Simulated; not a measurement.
**C₃H₇AlB₂: nudged elastic band (part 2 of 2)**

Continued. System: C₃H₇AlB₂. Method: RKS r2SCAN/cc-pVDZ. It belongs to a series of runs on one base structure; here: band between the two ends.

Geometry of the input (Å):
```
B  -2.4176  0.0235  0.4828
C  -1.9657  1.4260  0.6138
C  -1.0721  2.4037  0.5027
Al -0.2078  0.8139  -0.1320
B  1.2573  -0.4368  -0.9472
C  2.2471  -1.3234  -0.1345
H  -3.0338  -0.3139  -0.5046
H  -2.3396  -0.7167  1.4397
H  -1.1345  3.4669  0.7455
H  1.2560  -0.5242  -2.1561
H  1.8233  -2.3490  -0.2104
H  3.2361  -1.3987  -0.6197
H  2.3719  -1.1059  0.9349
```

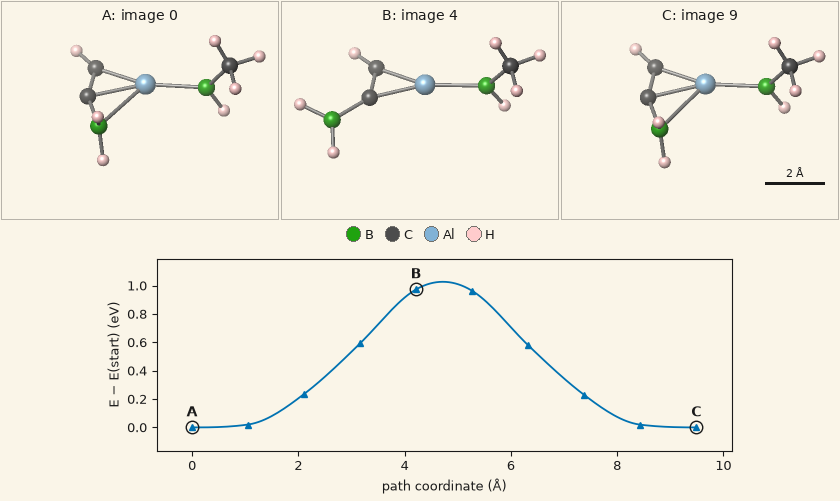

Figure 1. Images of the last band (counted from 0; ball-and-stick, seen at a tilt) above the energy along the path; the line is a cubic interpolation that uses the forces. The highest image is number 4, 0.974 eV above the start and 0.974 eV above the end; start and end have the same energy. The path is 9.49 Å long. The band converged in 42 iterations.

```
Total energy: -11167.63475692 eV, -410.4030076219 hartree
Atom 0 at    -3.293554     0.412422     0.713101 Å, force     0.007656    -0.001723     0.011950 eV/Å
Atom 1 at    -1.807248     0.716521     0.444649 Å, force    -0.009311     0.001909     0.019175 eV/Å
Atom 2 at    -1.044396     1.843407     0.594910 Å, force    -0.006759     0.004450    -0.029733 eV/Å
Atom 3 at     0.006071     0.447188    -0.172306 Å, force     0.005856     0.000623     0.017386 eV/Å
Atom 4 at     1.723471    -0.400807    -1.032232 Å, force     0.002991    -0.004845     0.015837 eV/Å
Atom 5 at     2.744841    -1.346051    -0.330229 Å, force    -0.001114    -0.007191     0.003645 eV/Å
Atom 6 at    -3.872900    -0.478499     0.140581 Å, force    -0.034080     0.054949    -0.126894 eV/Å
Atom 7 at    -3.905952     1.075196     1.521484 Å, force     0.039417    -0.067418     0.149763 eV/Å
Atom 8 at    -1.370067     2.832252     0.958943 Å, force    -0.021417     0.030718    -0.077674 eV/Å
Atom 9 at     1.882527    -0.177159    -2.216016 Å, force    -0.006699    -0.003197     0.010671 eV/Å
Atom 10 at     2.444112    -2.358944    -0.681344 Å, force     0.007071    -0.001197     0.002996 eV/Å
Atom 11 at     3.778363    -1.221787    -0.695125 Å, force     0.006312    -0.001670    -0.000991 eV/Å
Atom 12 at     2.735332    -1.378540     0.768387 Å, force     0.010077    -0.005407     0.003869 eV/Å
Dipole moment:     0.447557    -0.158218    -0.057531 e Å
this run last wrote the band of iteration 42 to [file]
```

The last band as extended XYZ (Å, eV, eV/Å):
```
13
Properties=species:S:1:pos:R:3:forces:R:3 image=0 energy=-11168.60890
B    -2.4176    0.0235    0.4828    0.0000   0.0037   0.0086
C    -1.9657    1.4260    0.6138    0.0015  -0.0149  -0.0027
C    -1.0721    2.4037    0.5027    0.0059   0.0094  -0.0043
Al   -0.2078    0.8139   -0.1320   -0.0071   0.0040  -0.0001
B     1.2573   -0.4368   -0.9472   -0.0020  -0.0085   0.0079
C     2.2471   -1.3234   -0.1345    0.0090  -0.0006  -0.0145
H    -3.0338   -0.3139   -0.5046    0.0043   0.0010  -0.0003
H    -2.3396   -0.7167    1.4397   -0.0030   0.0031  -0.0036
H    -1.1345    3.4669    0.7455   -0.0020  -0.0051   0.0024
H     1.2560   -0.5242   -2.1561    0.0023   0.0012  -0.0040
H     1.8233   -2.3490   -0.2104   -0.0016   0.0061  -0.0012
H     3.2361   -1.3987   -0.6197   -0.0078  -0.0009   0.0046
H     2.3719   -1.1059    0.9349    0.0005   0.0015   0.0073
13
Properties=species:S:1:pos:R:3:forces:R:3 image=1 energy=-11168.58851
B    -2.6768    0.1312    0.5533    0.0218  -0.0094  -0.0067
C    -2.0034    1.4517    0.6005    0.0010   0.0137   0.0051
C    -0.9683    2.2653    0.4515   -0.0017   0.0091   0.0033
Al   -0.3663    0.4974   -0.0526   -0.0078   0.0029  -0.0013
B     1.2676   -0.5157   -0.8931   -0.0129  -0.0037   0.0005
C     2.3898   -1.3194   -0.1719   -0.0112   0.0030   0.0033
H    -3.3303   -0.1667   -0.4229    0.0214  -0.0039  -0.0075
H    -2.7639   -0.5213    1.5708    0.0306  -0.0216  -0.0112
H    -0.8709    3.3405    0.6136    0.0059   0.0080   0.0042
H     1.2988   -0.4605   -2.1051   -0.0139  -0.0099  -0.0030
H     2.2213   -2.3808   -0.4542   -0.0088   0.0011   0.0066
H     3.3819   -1.0856   -0.5993   -0.0115   0.0032   0.0037
H     2.4410   -1.2709    0.9242   -0.0130   0.0075   0.0030
13
Properties=species:S:1:pos:R:3:forces:R:3 image=2 energy=-11168.37285
B    -3.0191    0.2566    0.6566    0.0624  -0.0356  -0.0216
C    -1.9868    1.2951    0.5336   -0.0167   0.0919   0.0119
C    -0.9470    2.1231    0.4345    0.0100   0.0463  -0.0231
Al   -0.2479    0.4152   -0.0195   -0.0716  -0.0116   0.0220
B     1.4508   -0.4995   -0.8839   -0.0542  -0.0129   0.0275
C     2.5799   -1.3622   -0.2464   -0.0387   0.0057   0.0156
H    -3.6844   -0.0832   -0.2936    0.0638   0.0130  -0.0391
H    -3.2667   -0.1679    1.7624    0.1223  -0.1684  -0.0212
H    -0.9560    3.2086    0.5708    0.0769   0.0498  -0.0241
H     1.5216   -0.2770   -2.0771   -0.0673  -0.0143   0.0179
H     2.3548   -2.3944   -0.5971   -0.0171   0.0024   0.0136
H     3.5746   -1.1450   -0.6747   -0.0446   0.0269   0.0069
H     2.6470   -1.4041    0.8491   -0.0251   0.0068   0.0137
13
Properties=species:S:1:pos:R:3:forces:R:3 image=3 energy=-11168.01528
B    -3.2443    0.3746    0.7077    0.0232  -0.0242  -0.0012
C    -1.8922    0.9619    0.4719   -0.0376   0.1071   0.0105
C    -0.9915    1.9724    0.5059    0.0128   0.0389  -0.0425
Al   -0.0427    0.4602   -0.0810   -0.0174   0.0063   0.0365
B     1.6424   -0.4507   -0.9561   -0.0286  -0.0165   0.0315
C     2.7046   -1.3813   -0.3017   -0.0186  -0.0096   0.0132
H    -3.8943   -0.1384   -0.1690   -0.0087   0.1219  -0.1139
H    -3.6818    0.3846    1.8344    0.0871  -0.2813   0.1217
H    -1.2186    3.0273    0.7074    0.0493   0.0731  -0.1080
H     1.7654   -0.1934   -2.1384   -0.0477  -0.0095   0.0280
H     2.4225   -2.3940   -0.6685    0.0013  -0.0076   0.0112
H     3.7240   -1.2218   -0.6930   -0.0177   0.0121   0.0002
H     2.7271   -1.4364    0.7952    0.0027  -0.0108   0.0129
13
Properties=species:S:1:pos:R:3:forces:R:3 image=4 energy=-11167.63474
B    -3.2936    0.4124    0.7131    0.0077  -0.0017   0.0120
C    -1.8072    0.7165    0.4446   -0.0093   0.0019   0.0192
C    -1.0444    1.8434    0.5949   -0.0068   0.0044  -0.0297
Al    0.0061    0.4472   -0.1723    0.0059   0.0006   0.0174
B     1.7235   -0.4008   -1.0322    0.0030  -0.0048   0.0158
C     2.7448   -1.3461   -0.3302   -0.0011  -0.0072   0.0036
H    -3.8729   -0.4785    0.1406   -0.0341   0.0549  -0.1269
H    -3.9060    1.0752    1.5215    0.0394  -0.0674   0.1498
H    -1.3701    2.8323    0.9589   -0.0214   0.0307  -0.0777
H     1.8825   -0.1772   -2.2160   -0.0067  -0.0032   0.0107
H     2.4441   -2.3589   -0.6813    0.0071  -0.0012   0.0030
H     3.7784   -1.2218   -0.6951    0.0063  -0.0017  -0.0010
H     2.7353   -1.3785    0.7684    0.0101  -0.0054   0.0039
13
Properties=species:S:1:pos:R:3:forces:R:3 image=5 energy=-11167.64575
B    -3.2878    0.3962    0.7364   -0.0114   0.0001  -0.0132
C    -1.8271    0.7295    0.3868    0.0136   0.0064  -0.0223
C    -1.0276    1.8175    0.6122    0.0020  -0.0063   0.0335
Al   -0.0222    0.4524   -0.2599   -0.0007  -0.0005  -0.0170
B     1.6893   -0.4194   -1.1137   -0.0040   0.0035  -0.0130
C     2.7372   -1.2854   -0.3446   -0.0105   0.0020  -0.0038
H    -3.6664   -0.7433    0.8577    0.0465  -0.0491   0.1434
H    -4.0917    1.2886    0.8900   -0.0522   0.0565  -0.1702
H    -1.2925    2.7453    1.1459    0.0311  -0.0263   0.0875
H     1.8388   -0.2896   -2.3104    0.0043  -0.0026  -0.0150
H     2.4626   -2.3315   -0.6083   -0.0023   0.0048  -0.0040
H     3.7639   -1.1647   -0.7308   -0.0047   0.0045  -0.0002
H     2.7439   -1.2304    0.7536   -0.0117   0.0068  -0.0058
13
Properties=species:S:1:pos:R:3:forces:R:3 image=6 energy=-11168.03010
B    -3.2405    0.3211    0.7055    0.0167  -0.0163  -0.0217
C    -1.8771    0.8955    0.5149   -0.0172   0.0696   0.0624
C    -0.9538    1.8830    0.5828    0.0451   0.0192   0.0448
Al   -0.1071    0.4563   -0.2993   -0.0208   0.0125   0.0013
B     1.5874   -0.4910   -1.1290   -0.0381  -0.0028  -0.0117
C     2.6888   -1.2200   -0.2937   -0.0338  -0.0061  -0.0032
H    -3.4448   -0.6664    1.3670    0.0710   0.0367   0.1413
H    -4.1688    0.8523    0.1425   -0.0227  -0.1546  -0.2742
H    -1.0719    2.8323    1.1210    0.1107   0.0126   0.0838
H     1.7220   -0.4600   -2.3330   -0.0351  -0.0035  -0.0087
H     2.4747   -2.3014   -0.4482   -0.0132   0.0070  -0.0042
H     3.7024   -1.0803   -0.7088   -0.0310   0.0180  -0.0059
H     2.7094   -1.0562    0.7933   -0.0315   0.0078  -0.0041
13
Properties=species:S:1:pos:R:3:forces:R:3 image=7 energy=-11168.38023
B    -3.0389    0.2114    0.5455    0.0603  -0.0348  -0.0318
C    -1.9535    1.1985    0.6222   -0.0131   0.0821   0.0486
C    -0.8958    2.0082    0.5705    0.0269   0.0365   0.0320
Al   -0.3041    0.3883   -0.2279   -0.0618  -0.0182   0.0299
B     1.4175   -0.5446   -1.0346   -0.0555   0.0001   0.0118
C     2.5629   -1.1951   -0.1948   -0.0333   0.0036  -0.0012
H    -3.1960   -0.6195    1.4090    0.0742   0.0012   0.0091
H    -3.8468    0.3278   -0.3480    0.0969  -0.1419  -0.1207
H    -0.8243    3.0227    0.9732    0.0829   0.0422   0.0089
H     1.5329   -0.5413   -2.2418   -0.0632   0.0120   0.0161
H     2.4143   -2.2914   -0.3110   -0.0270   0.0007  -0.0054
H     3.5602   -1.0087   -0.6323   -0.0514   0.0202  -0.0030
H     2.5921   -0.9911    0.8848   -0.0359  -0.0037   0.0055
13
Properties=species:S:1:pos:R:3:forces:R:3 image=8 energy=-11168.58951
B    -2.6896    0.1191    0.4793    0.0181  -0.0068  -0.0051
C    -1.9839    1.4131    0.6471   -0.0012   0.0106   0.0017
C    -0.9312    2.2121    0.5507   -0.0030   0.0097   0.0033
Al   -0.3849    0.4824   -0.1217   -0.0047   0.0041   0.0055
B     1.2536   -0.5318   -0.9535   -0.0086   0.0027   0.0037
C     2.3826   -1.2523   -0.1562   -0.0090  -0.0016   0.0019
H    -2.7734   -0.6405    1.4197    0.0220  -0.0046  -0.0021
H    -3.3703   -0.0522   -0.5089    0.0249  -0.0200  -0.0093
H    -0.7993    3.2627    0.8166    0.0002   0.0106  -0.0024
H     1.2977   -0.5592   -2.1649   -0.0105   0.0040   0.0037
H     2.2114   -2.3389   -0.3143   -0.0102  -0.0014  -0.0038
H     3.3739   -1.0665   -0.6072   -0.0092  -0.0009   0.0013
H     2.4343   -1.0829    0.9282   -0.0086  -0.0063   0.0017
13
Properties=species:S:1:pos:R:3:forces:R:3 image=9 energy=-11168.60895
B    -2.4224    0.0239    0.4832   -0.0023  -0.0058  -0.0016
C    -1.9656    1.4243    0.6146   -0.0050  -0.0007   0.0017
C    -1.0706    2.4007    0.5035    0.0104  -0.0016  -0.0055
Al   -0.2097    0.8087   -0.1315   -0.0042   0.0038   0.0012
B     1.2606   -0.4356   -0.9479    0.0017  -0.0003   0.0013
C     2.2509   -1.3215   -0.1355    0.0025  -0.0007  -0.0017
H    -2.3496   -0.7176    1.4392    0.0011   0.0022   0.0006
H    -3.0372   -0.3109   -0.5060    0.0027   0.0016   0.0009
H    -1.1319    3.4638    0.7460   -0.0024   0.0001   0.0023
H     1.2622   -0.5190   -2.1571   -0.0004   0.0001  -0.0001
H     1.8166   -2.3434   -0.2032   -0.0004   0.0013   0.0002
H     3.2371   -1.4084   -0.6233   -0.0031   0.0001   0.0008
H     2.3804   -1.0996    0.9328   -0.0007  -0.0001   0.0001
```

Key numbers:

```json
{"quantity": "outcome", "value": "converged"}
{"quantity": "highest image above the start", "value": "0.974 eV"}
{"quantity": "highest image above the end", "value": "0.974 eV"}
{"quantity": "hardware", "value": "2 threads of Intel Xeon (Granite Rapids), 16 GiB of memory available, shared host"}
{"quantity": "wall time", "value": "12 min (CPU time 23 min)"}
{"quantity": "peak memory", "value": "0.21 GiB"}
```

Whether the highest image is a saddle point, and of what order, was not checked.
